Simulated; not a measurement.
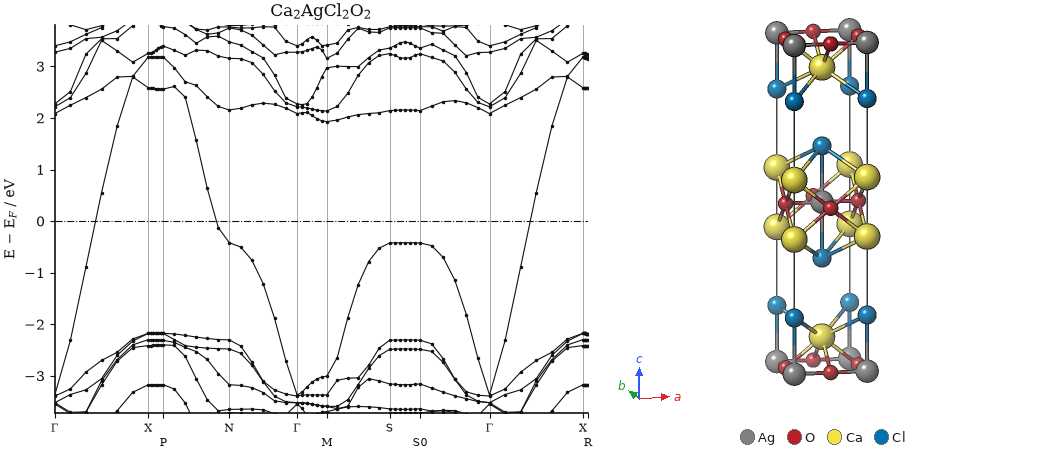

Band structure of Ca$_{2}$AgCl$_{2}$O$_{2}$, space group I4/mmm, 7 atoms in the cell, beside the structure. Level of theory: DFT with PBE, PAW plane waves, no spin polarisation, 9×9×9 k mesh. Energies are counted from the Fermi level. The path runs straight from each named point to the next. The path has few k points, so lines between them are rough.

A metal: bands cross the Fermi level along this path. At Γ the nearest levels lie 3.37 eV below and 2.08 eV above the Fermi level.

The structure was built from a prototype or by substitution, so it need not be a known phase. The electron count is odd and the run has no spin polarisation, so a magnetic state may lie lower. The atoms aren't at rest in this cell (largest force 1.0 eV/Å), so the relaxed material can differ. The cell is at 16 GPa in this functional.

Time and hardware: the run behind this (7 atoms in its input) took 43 s of wall time on one thread (processor not recorded). The program was a development build.
